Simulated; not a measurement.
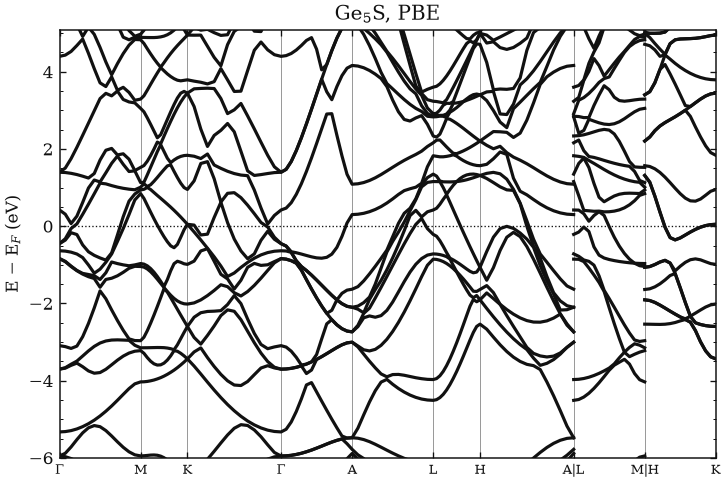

Band structure. Energies are counted from the Fermi level.

Question: Which Bravais lattice do the labels of the path belong to?

Answer: A hexagonal (primitive) lattice: the path Γ–M–K–Γ–A–L–H–A|L–M|H–K runs through the special points of its Brillouin zone.

Structure: Ge5S, space group P6/mmm (No. 191), 6 atoms in the cell.

Method: DFT PBE, scalar-relativistic, plane waves, PAW, no spin polarisation, 12×12×8 k mesh, 420 eV cutoff, Gaussian smearing of 0.1 eV.

Question: Does this material conduct, going by its bands?

Answer: A metal: 5 bands cross the Fermi level along this path.

Question: Which levels at Γ lie nearest to the Fermi level?

Answer: At Γ the nearest levels lie 0.45 eV below and 0.42 eV above the Fermi level.

Question: On which lines of the path do bands cross the Fermi level?

Answer: Bands cross the Fermi level on every line of the path.

The structure is an invented one, so it need not be a known or stable phase. The starting guess was a poor one.

Run time: the PBE single point behind this (6 atoms in its input) took 3.2 min on one thread of Intel Xeon Platinum 8259CL (Skylake/Cascade Lake), with a peak memory of 0.94 GiB. The host was shared with other jobs. The program was a development build.
